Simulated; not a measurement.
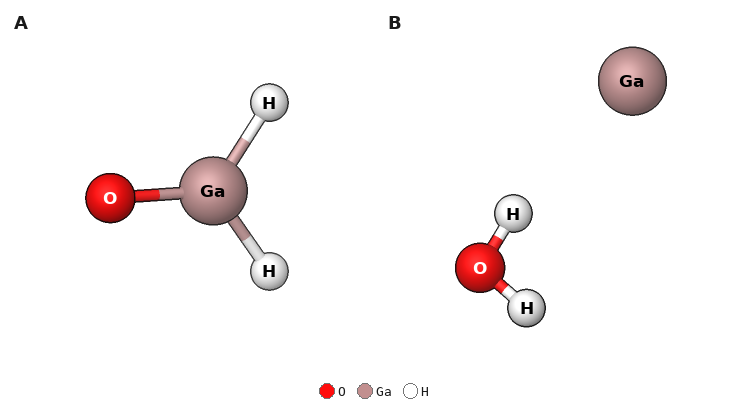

2 stationary structures of one formula. State: charge −1, singlet. Geometries: PBE0-D4/def2-TZVPD. Electronic energies: RHF-CCSD(T) (frozen core)/def2-TZVPPD, without zero-point energy. No frequency run is at hand to confirm each as a minimum.

Question: Rank them by energy, lowest first.

Answer: A is lowest (C2v); B lies 1.623 eV above it.

Give E(B) − E(A) in eV at these levels too: PBE0-D4/def2-TZVPPD; r2SCAN-D4/def2-TZVPPD; B3LYP-D4/def2-TZVPPD; ωB97M-V/def2-TZVPPD; PBE0-D4/def2-TZVPD; PBE-D4/def2-TZVPPD; RHF-CCSD(T) (frozen core)/def2-TZVPPD.

```csv
level,E(B) − E(A) (eV)
PBE0-D4/def2-TZVPPD,+1.362
r2SCAN-D4/def2-TZVPPD,+1.775
B3LYP-D4/def2-TZVPPD,+1.388
ωB97M-V/def2-TZVPPD,+1.424
PBE0-D4/def2-TZVPD,+1.423
PBE-D4/def2-TZVPPD,+1.469
RHF-CCSD(T) (frozen core)/def2-TZVPPD,+1.623
```

Cost: 14 timed runs behind this (inputs of 4 atoms) took 0.75 to 48 s of wall time each (median 3.2 s), on 2 threads of Arm Neoverse V2. The hosts were shared with other jobs. The program was a development build.
